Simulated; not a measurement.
# The cluster Sr₂Se: trial inputs and their diagnosis

Aim: try 2 inputs for the cluster Sr₂Se as typed, read how each ends, and find what has to change.

Program: an electronic-structure code, Gaussian basis. Level of theory: the settings change from run to run. These are calculated values, not measurements.

4 further runs of the same task are left out: 4 set aside as unsound or not needed. Runs told in other sessions of the task aren't counted.

## 1. The molecule

The structure was relaxed beforehand with r2SCAN-D4 in a triple-zeta def2 set. Sr takes a core potential in def2 sets; no spin-orbit term is included.

3 atoms, charge 0, spin multiplicity 1.

Atoms are counted from 1 here; the program's logs count them from 0.

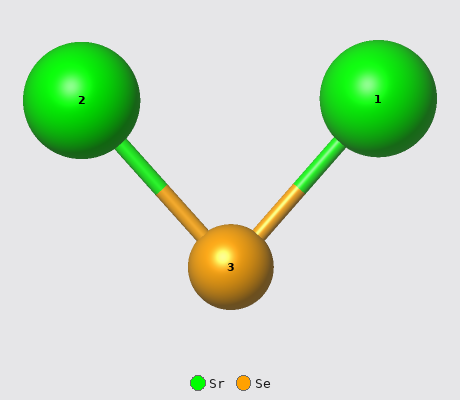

The structure; strontium green, selenium orange; atoms are numbered from 1 in the order of the file.

As a file:

```
Sr   -1.4732   -1.0596   -0.7556
Sr    1.2385   -0.0688    1.5248
Se    0.2347    1.1284   -0.7693
```

## 2. Attempt 1

The input, in.yaml:

```yaml
crystal:
  periodic: [true, true, true]
  atoms:
    - {symbol: Sr, position_ang: [-1.473190, -1.059598, -0.755557]}
    - {symbol: Sr, position_ang: [1.238531, -0.068780, 1.524844]}
    - {symbol: Se, position_ang: [0.234658, 1.128377, -0.769286]}
basis:
  gaussian: {orbitals: def2-mTZVPP, nuclear_model: gaussian}
hamiltonian: {xc: {name: RPBE}, dispersion: d4}
scf: {omitted_lower_state_checks: [starts]}
```

Launch:

```bash
$ dft run in.yaml --threads 4 --pin off --events-out ev --progress --plain --max-ram 3916MiB
```

The program printed:

```text
Error: YAML parse error: error: line 2 column 3: crystal: missing field `lattice` (a structure is typed as `lattice` and `atoms`, a molecule's as `atoms` in Å alone, or read from a run's directory, `checkpoint`)
 --> <input>:2:3
  |
1 | crystal:
2 |   periodic: [true, true, true]
  |   ^ crystal: missing field `lattice` (a structure is typed as `lattice` and `atoms`, a molecule's as `atoms` in Å alone, or read from a run's directory, `checkpoint`)
3 |   atoms:
4 |     - {symbol: Sr, position_ang: [-1.473190, -1.059598, -0.755557]}
  |
```

It took 0.05 s on 4 threads of Arm Neoverse V1, shared host.

What is wrong: Refused before any calculation. The molecule is marked periodic without a cell. Cure: set periodic to false, or give a lattice.

## 3. Attempt 2

The input, in.yaml:

```yaml
crystal:
  periodic: [false, false, false]
  atoms:
    - {symbol: Sr, position_ang: [-1.459696, -0.977925, -0.711826]}
    - {symbol: Sr, position_ang: [1.148894, -0.050015, 1.717240]}
    - {symbol: Se, position_ang: [0.314776, 1.106897, -0.702378]}
basis:
  gaussian: {orbitals: def2-SVP}
magnetization: {spin_polarized: true, initial_magnetization: 1}
hamiltonian: {xc: {name: SVWN5}, pseudopotentials: {relativity: none}}
accuracy: high
scf: {omitted_lower_state_checks: [starts]}
output: {forces: true}
```

Launched as before.

The program printed:

```text
Error: a molecule whose nuclei and cores have a total charge of 54 cannot have a net charge of 0 together with 1 unpaired electrons
```

Wall time 0.05 s (4 threads of Arm Neoverse V1, shared host).

What is wrong: The program refused the input. The number of unpaired electrons doesn't fit the electron count. Its coordinates are also moved off the relaxed structure (shortest distance 2.74 Å, against 2.78 Å), and have to be restored too. To mend it, make charge and initial_magnetization agree: an even electron count takes an even number of unpaired electrons.

## 4. How the tries ended

| attempt | level | ended | cause | time |
| --- | --- | --- | --- | --- |
| 1 | RPBE/def2-mTZVPP | refused | the molecule is marked periodic without a cell | 0.05 s |
| 2 | SVWN5/def2-SVP | refused | the number of unpaired electrons doesn't fit the electron count | 0.05 s |

2 refused. A refusal costs next to no computing time.
